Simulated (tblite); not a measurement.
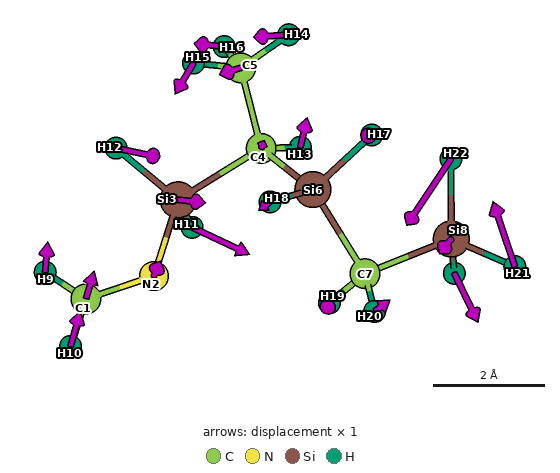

This is a relaxation of C$_{4}$H$_{15}$NSi$_{3}$. The starting structure is drawn; purple arrows show the displacements, at their true length. The two geometries are superimposed by the best rigid fit.

A ball-and-stick model, seen face on.

Level of theory: GFN2-xTB geometry optimisation, gas phase in tblite 0.8.0. 

Describe the change and its energy.

Answer. Over 262 geometry steps the energy falls by 77.6 kJ/mol. The atom that moves furthest after the best rigid fit is an H atom (2.17 Å). By element the largest moves are H 2.17 Å, Si 0.69 Å, C 0.59 Å, N 0.46 Å. Some distances before and after: C–Si 1.844 → 1.904 Å, C–N 1.301 → 1.246 Å, C–H 1.135 → 1.094 Å, C–Si 1.865 → 1.895 Å. Bond angles that change, for instance: C–N–Si 116.7° → 134.6°, N–Si–C 115.6° → 104.9°, Si–C–Si 106.0° → 115.9°. Among other motions, groups turn about C–Si by about 55°, N–Si by about 45°, C–Si by about 40°. The run took 5 s on 1 thread of Arm Neoverse N1, on a shared host.
